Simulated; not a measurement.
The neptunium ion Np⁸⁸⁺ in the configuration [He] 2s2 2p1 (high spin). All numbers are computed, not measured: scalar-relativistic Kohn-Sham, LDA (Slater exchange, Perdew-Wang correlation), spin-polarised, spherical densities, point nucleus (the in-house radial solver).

```
Z 93
configuration [He] 2s2 2p1
relativity scalar-relativistic
functional lda,pw
spin polarised
nucleus point
c 137.035999084
```

Wanted: the radial spin density.

The curve integrates to 1 unpaired electron, held by 2p (+1). Its largest value, 18.7 electrons/bohr, lies near r = 0.039 bohr. Regions of the opposite sign are negligible.

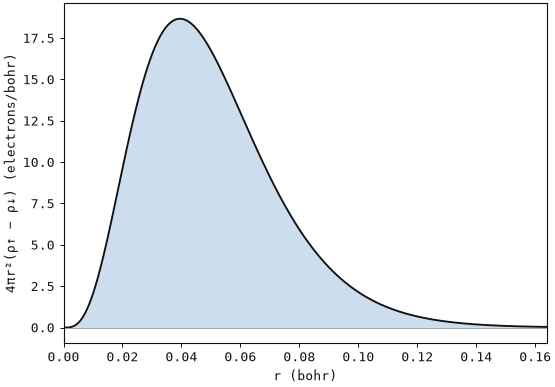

Cost: the run behind this needed 0.11 s on one thread (processor not recorded).
